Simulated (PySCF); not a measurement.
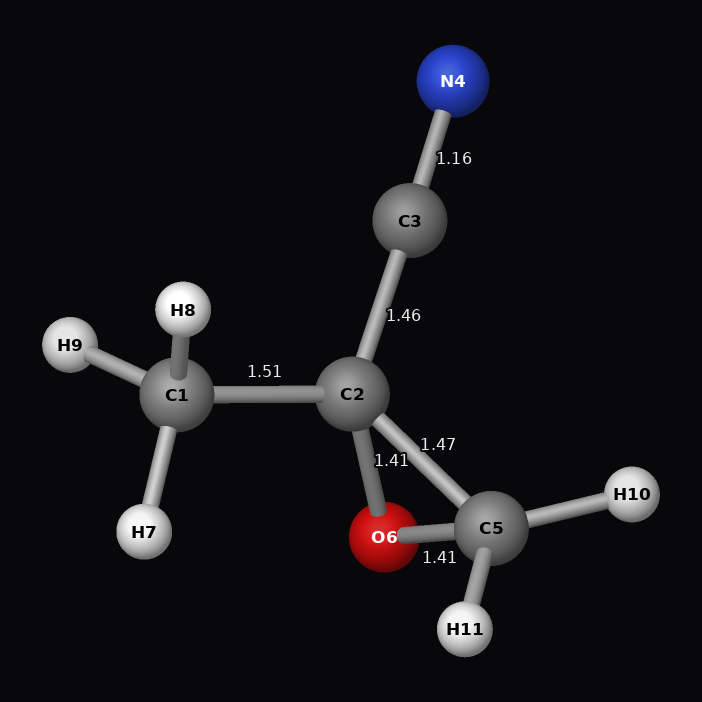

Bond lengths are marked in Å; every bond is drawn as one stick. The geometry was computed by an optimisation with PBE0-D3(BJ)/def2-SVP. No frequency run is at hand to confirm it as a minimum.

Which of the marked bonds are single, double, triple or aromatic?

Answer. C1–C2 single; C2–C3 single; C2–C5 single; C2–O6 single; C3–N4 triple; C5–O6 single.

Give the structure as SMILES.

Answer. C[C@@]1(C#N)CO1

Time and hardware: the PBE0-D3(BJ)/def2-SVP geometry optimisation behind this (11 atoms in its input) took 15 s (wall time) on one thread (processor not recorded).
